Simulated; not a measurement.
**Single-point calculation of Fe**

System: Fe (Pm-3m, 1 atom in the cell).
Method: DFT, PBE, all-electron PAW with datasets made for the crystal, scalar-relativistic, spin-polarised.

Its volume is 0.88 times that of the source entry. It belongs to a series of runs on one base structure; here: volume scaled by 0.88, crystal datasets. Figures and captions count atoms from 1; the log counts them from 0 in places.

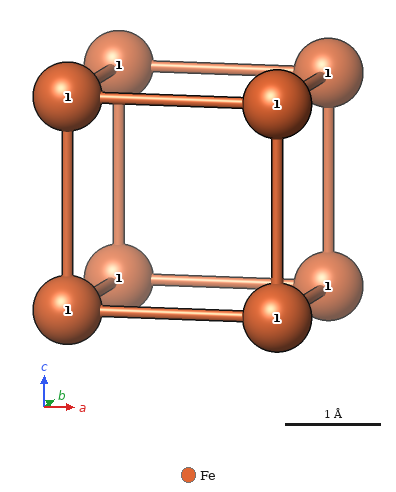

The structure as given in the input (ball-and-stick view of the cell of the calculation, seen slightly off an axis; atoms are numbered from 1 in the order of the input). Near neighbours in the crystal (not all of them lie inside the picture): Fe has 6 Fe at 2.27 Å.

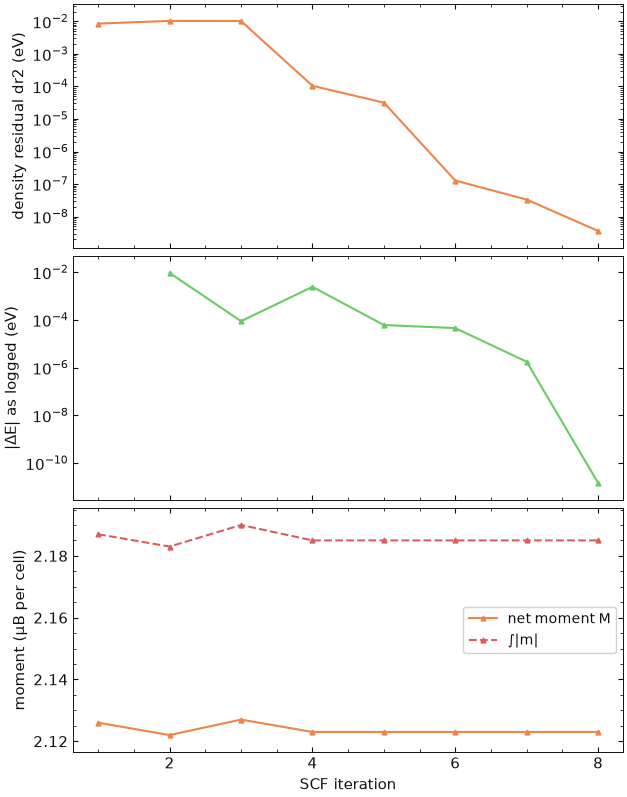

Convergence of the self-consistent field: density residual dr2, size of the energy change and magnetic moment against the SCF iteration. The residual falls almost steadily, with no more than small rises. The net moment stays at 2.1 μB per cell.

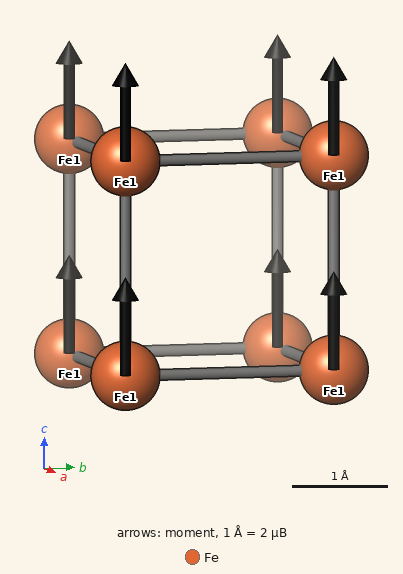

Magnetic moments of the sites as black arrows (ball-and-stick view of the cell of the calculation, seen slightly off an axis; atoms are numbered from 1 in the order of the input); small moments hardly show. The run is collinear, so the axis drawn is arbitrary. Site moments: Fe1 (2.09 μB). They are counted near the atoms and needn't add up to the moment of the cell.

The input and output of the run follow.

## Input
```yaml
crystal:
  lattice:
    - [2.2712054172, 0.0, 0.0]
    - [0.0, 2.2712054172, 0.0]
    - [0.0, 0.0, 2.2712054172]
  atoms:
    - { symbol: Fe, position: [0.0, 0.0, 0.0], spin: 2.5 }
magnetization:
  spin_polarized: true
kpoints:
  mp_grid: { grid: [18, 18, 18] }
scf:
  occupations: { method: fermi_dirac, width: 0.1 }
hamiltonian:
  xc: pbe
  pseudopotentials: { kind: all_electron, datasets: crystal }
output:
  forces: true
  stress: true
  eigenvalues: true
```

Command:
```bash
dft run input.yaml --threads 1 --pin off --max-ram 3072MiB --backend cpu --events-out ev --progress --plain --runs-dir out
```

## Output
```
hamiltonian.pseudopotentials.datasets: crystal makes datasets for this crystal and solves the spheres of its atoms anew in each pass: cutoff 380.0 eV, the density's 1520.0 eV; recipe 426c1952fb7c.33, for an error of 0.50 meV an atom under PBE, 0.5 meV for the cell; an energy difference from a run of another recipe may be off by several times the error for the cell, under r2SCAN by more, where some 0.1 meV an atom stays at smaller errors; Fe in spheres of 1.132 Å, 16 of its electrons in bands
Engine: dft, aarch64-unknown-linux-gnu
Pseudopotentials: kind: all_electron
Pseudopotential: Fe, paw, valence charge 16, recommended cutoff 380 eV (normal), crystal/all_electron/pbe/scalar/gaussian/Fe, Koelling and Harmon's equation, gaussian nucleus
Functional definition: PBE
  parameter kappa = 0.804
  parameter beta = 0.06672455060314922
  exchange = pbe_x(kappa = kappa, mu = beta*pi^2/3)
  correlation = pbe_c(beta = beta)
a search for the magnetic state begins, with frozen cores and fixed partial waves. It gives no result and prints no iterations
the search for the magnetic state of this step took 10 SCF iterations with frozen cores. It stayed in its first state, in which the spheres begin
Crystal: 1 atoms, lattice volume = 11.716 Å³
Basis set: ecut = 380 eV, 203 PW (Γ), exchange–correlation on 30×30×30 points (8 copies of the dense FFT grid, shifted against one another)
Bands: 14, of which v1, the nominal top of the filled ones, is band 8 counted from 1 (7 counted from 0)
Symmetry: 48 space group operations
Space group: Pm-3m (ITA 221), of the structure as read, at distance tolerance 2.3e-5 Å
Magnetic group: BNS 221.92 (UNI 1594), of the structure as read, at distance tolerance 2.3e-5 Å
k-points: 220 of 5832
Non-local potential: Fe, projectors of the file, l = 0: 2, l = 1: 2, l = 2: 2
PAW form: soft (Blöchl's): semilocal exchange-correlation on the pseudo side does not see the compensation charge
PAW one-centre angular grid: Fe, 590 points (default); XC on its mesh's 1873 points in the sphere
Initial density: read from a saved state, or passed on in memory by an earlier SCF of this step, an earlier step, the calling program or the single point that the run made first
Starting moments: Σ|m| = 2.5 μB on 1 of 1 site; this step starts from the density that it was given
Initial wavefunctions: pseudopotential atomic-orbital guess
Functional: x = pbe(κ = 0.804, μ = 0.2195149727645171), c = pbe(β = 0.06672455060314922)
iter 1 solved again at ethr=4.56e-5 eV; its pass at ethr=1.00e-1 eV (dr2=7.30e-3 eV) is discarded
SCF iter   1: F=—  HF=-34633.265026 eV  |F-HF|=—  |Δ(HF+E_count)|=         —  Δρ=1.19e-2 (↑1.19e-2 ↓5.02e-3)  dr2=8.58e-3  dr2_m=1.53e-3  M=2.126 μB ∫|m|=2.187 μB  β_m=0.30  ethr=4.56e-5  ⟨swp⟩=3.7  Hψ=38255  notcnv=0
preconditioner: auto → none  [metal: Δε(μ)=0.003 eV  Ē_g=15.094 eV  σ=0.100 eV  W_gap=0.01  n_scr=6 (ndim 8)  ℏωp=30.7 eV  f_vac=0.000  D(μ)=1.15/eV (n_scr^D=18)]
SCF iter   2: F=—  HF=-34633.255668 eV  |F-HF|=—  |Δ(HF+E_count)|=   9.36e-3  Δρ=1.08e-2 (↑1.08e-2 ↓4.79e-3)  dr2=1.04e-2  dr2_m=1.12e-3  M=2.122 μB ∫|m|=2.183 μB  β_m=0.52  ethr=4.56e-5  ⟨swp⟩=2.6  Hψ=10470  notcnv=0
SCF iter   3: F=—  HF=-34633.255579 eV  |F-HF|=—  |Δ(HF+E_count)|=   8.88e-5  Δρ=6.13e-3 (↑6.13e-3 ↓4.40e-3)  dr2=1.03e-2  dr2_m=1.16e-4  M=2.127 μB ∫|m|=2.190 μB  β_m=0.42  ethr=4.56e-5  ⟨swp⟩=3.0  Hψ=11717  notcnv=0
iter 4 solved again at ethr=6.51e-7 eV; its pass at ethr=4.56e-5 eV (dr2=1.04e-4 eV) is discarded
SCF iter   4: F=—  HF=-34633.253136 eV  |F-HF|=—  |Δ(HF+E_count)|=   2.44e-3  Δρ=7.48e-4 (↑7.48e-4 ↓7.05e-4)  dr2=1.05e-4  dr2_m=2.56e-5  M=2.123 μB ∫|m|=2.185 μB  β_m=0.42  ethr=6.51e-7  ⟨swp⟩=2.0  Hψ=24274  notcnv=0
SCF iter   5: F=—  HF=-34633.253197 eV  |F-HF|=—  |Δ(HF+E_count)|=   6.13e-5  Δρ=4.54e-4 (↑4.54e-4 ↓4.38e-4)  dr2=3.19e-5  dr2_m=1.14e-5  M=2.123 μB ∫|m|=2.185 μB  β_m=0.71  ethr=6.51e-7  ⟨swp⟩=2.0  Hψ=9845  notcnv=0
SCF iter   6: F=—  HF=-34633.253243 eV  |F-HF|=—  |Δ(HF+E_count)|=   4.56e-5  Δρ=5.51e-5 (↑5.51e-5 ↓5.44e-5)  dr2=1.28e-7  dr2_m=2.28e-7  M=2.123 μB ∫|m|=2.185 μB  β_m=0.85  ethr=1.99e-7  ⟨swp⟩=2.4  Hψ=10064  notcnv=0
SCF iter   7: F=—  HF=-34633.253244 eV  |F-HF|=—  |Δ(HF+E_count)|=   1.77e-6  Δρ=1.33e-5 (↑1.33e-5 ↓1.00e-5)  dr2=3.33e-8  dr2_m=2.51e-9  M=2.123 μB ∫|m|=2.185 μB  β_m=0.93  ethr=7.98e-10  ⟨swp⟩=3.1  Hψ=13435  notcnv=0
SCF iter   8: F=-34633.253244 eV  HF=-34633.253244 eV  |F-HF|=3.55e-9  |Δ(HF+E_count)|=  1.46e-11  Δρ=4.45e-6 (↑4.45e-6 ↓2.28e-6)  dr2=3.60e-9  dr2_m=1.77e-10  M=2.123 μB ∫|m|=2.185 μB  ethr=2.08e-10  ⟨swp⟩=2.0  Hψ=9847  notcnv=0
SCF 1 converged in 8 iterations: F = -34633.253244 eV  dr2 = 3.60e-9
  Residual-converged pass: ⟨swp⟩=2.8  Hψ=10561  notcnv=0  max |occ|·‖R‖ = 3.7e-6 eV (tolerance 3.7e-6 eV)  dr2=3.69e-9  dr2_m=1.83e-10  dr2_onsite=2.72e-9  max |Δocc| = 1.9e-10
  greatest PAW one-centre occupation: 1.002 electrons in one spin orbital (limit 2), on the Fe atom at site 0 (counted from 0), in its partial waves of l = 0
SCF converged after 8 iterations
Magnetization: 2.1230 μB (9.0615 up, 6.9385 down)
Absolute magnetization: 2.1849 μB (∫|ρ↑−ρ↓|)
Spin contamination: -0.0048 ħ² per cell (⟨S²⟩ above its minimum at these occupations)
Per-site moments (μB) at R_I (Å): [(2.0880235337995465, 0.936872234595)]
Free energy (F): -34633.253244 eV
Harris-Foulkes:  -34633.253244 eV  (|F-HF|=3.55e-9)
Internal energy: -34633.216549 eV  (E = F + TS)
E sigma→0 (E₀):  -34633.234897 eV
Entropy (-TS):   -0.036695 eV (-36.695 meV/atom)
Past the cutoff: the bands carry plane waves up to 1.75 times it, of which those up to 1.5 times it add -0.000605 eV an atom, each by itself; the spheres take 0.000309 eV an atom off the energy for waves past 1.75 times it
By the cutoff:   a pressure is off by up to 0.009 GPa (1.2 times the spheres' own share and the shells' term, over an atom's volume, and 0.004 GPa: a bound that held against runs at twice the plane waves)
Past the cutoffs: a stress includes 0.0013 GPa for waves and charges beyond them, in addition to the slope of what the spheres take
In the spheres:  the bands' charges fall short by 7.5e-7 e at most (sound up to 1e-3)
Fermi energy:    18.229926 eV
--- Per-component energies (eV) ---
  E_band       = -218.642110
  E_kinetic    = 205.331112
  E_local      = -1676.382639  (includes V_loc(G=0)·N_el)
  E_nonlocal   = -145.745392
  E_hartree    = 839.955543
  E_xc         = -60.973605
  E_vxc        = -79.510798  (∫ρ·V_xc dr)
  E_paw        = -35266.132957  (= ΣΔE_a)
  E_vpaw       = -3975.536538  (= ΣTr[D̂ρ^β])
  E_ewald      = -2302.556132
  E_smearing   = -0.036695  (= −TS)
  E_closure    = 3773.287521  (closes the sum)
  Σ components = -34633.253244   (vs F -34633.253244, Δ=0.00e0)
  The terms above E_closure are by the made datasets' own strengths, without shells solved beside the bands.
--- Forces (eV/Å), atoms counted from 1 ---
  atom   1  Fe    -0.00000000    -0.00000000     0.00000000
  max |Σ_I F_I| component: 6.57e-32 eV/Å
--- Stress (GPa, compression-positive) ---
       21.223547       0.000000       0.000000
        0.000000      21.223547       0.000000
        0.000000       0.000000      21.223547
  P = ⅓ Tr σ = 21.2235 GPa (212.235 kbar)
--- Band table (eV; the first three rows and the last of 440) ---
  k-point 0 ↑: bands = ["-69.8907", "-35.5997", "-35.5997", "-35.5997", "9.7366", "13.9300", "13.9300", "18.0205", "18.0205", "18.0205", "38.3179"]
  k-point 1 ↑: bands = ["-69.8880", "-35.6187", "-35.5980", "-35.5980", "9.8364", "13.9476", "13.9895", "17.9700", "17.9700", "18.0245", "37.1459"]
  k-point 2 ↑: bands = ["-69.8803", "-35.6734", "-35.5934", "-35.5934", "10.1300", "13.9986", "14.1649", "17.8268", "17.8268", "18.0361", "34.9705"]
  k-point 219 ↓: bands = ["-67.1474", "-33.6696", "-33.6696", "-33.6696", "15.9145", "15.9145", "15.9145", "21.3818", "21.3818", "30.6881", "31.9897"]
```

## Summary

| quantity | value |
| --- | --- |
| outcome | converged |
| space group (tolerance 0.01 Å) | Pm-3m (221) |
| electrons in bands (core shells apart) | 16 |
| free energy | −34633.2532 eV |
| Fermi energy | 18.230 eV |
| net moment of the cell | 2.12 μB |
| integrated absolute moment | 2.18 μB |
| pressure | 21.22 GPa |
| largest force (length of the vector) | under 0.001 eV/Å |
| hardware | 1 thread of Arm Neoverse V2, 24 GiB of memory available, shared host |
| wall time | 24 s |
| peak memory | 0.64 GiB |

## Remarks

The cell is under a pressure of 21 GPa at this level, so it is not at its equilibrium volume.
